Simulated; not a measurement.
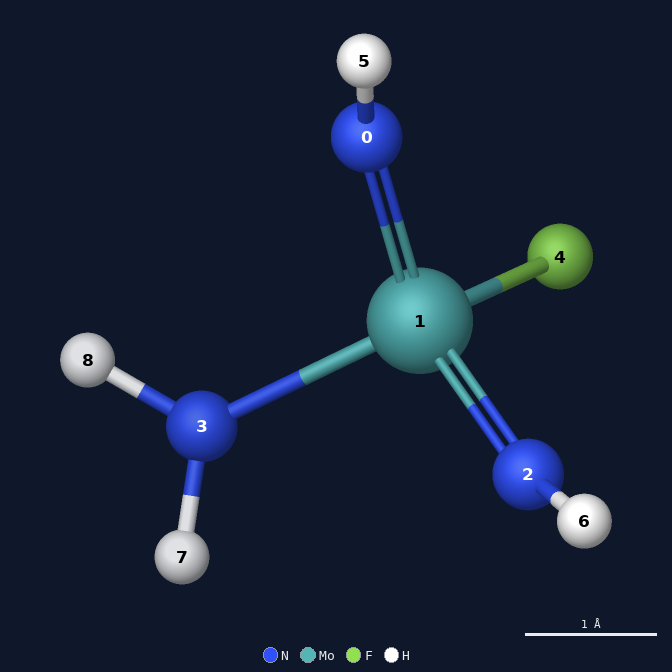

The picture shows the input geometry. Atoms are numbered from 0, in the order of the input.

Input:

```yaml
crystal:
  periodic: [false, false, false]
  atoms:
    - {symbol: N, position_ang: [-0.521393, 1.638744, -0.001762]}
    - {symbol: Mo, position_ang: [-0.020179, 0.071335, -0.515719]}
    - {symbol: N, position_ang: [1.687403, -0.131840, -0.392634]}
    - {symbol: N, position_ang: [-0.817352, -1.193806, 0.703468]}
    - {symbol: F, position_ang: [-0.556775, -0.206671, -2.286894]}
    - {symbol: H, position_ang: [-0.378273, 2.579615, 0.337954]}
    - {symbol: H, position_ang: [2.632261, 0.166813, -0.194663]}
    - {symbol: H, position_ang: [-0.324594, -2.001589, 1.052089]}
    - {symbol: H, position_ang: [-1.612597, -0.968902, 1.281261]}
basis:
  gaussian: {orbitals: def2-SVP}
hamiltonian: {xc: {name: r2SCAN}}
correlation: {method: rpa}
md: {timestep: 1 fs, n_steps: 30, ensemble: nvt_nose_hoover, temperature: 300, initial_velocities: maxwell_boltzmann, seed: 255}
```

Command:

```sh
dft run in.yaml --threads 4 --pin off --events-out ev --progress --plain --max-ram 10444MiB
```

What the program printed:

```
Error: forces are implemented only for Hartree–Fock and Kohn–Sham states of molecules, for MP2, coupled cluster and FCI on these and for active spaces without a correction or with SC-NEVPT2: ask for no forces
```

The program refused the input.

Cost: the run behind this (9 atoms in its input) lasted 0.05 s of wall time on 4 threads of Arm Neoverse V2. The host was shared with other jobs. The program was a development build.
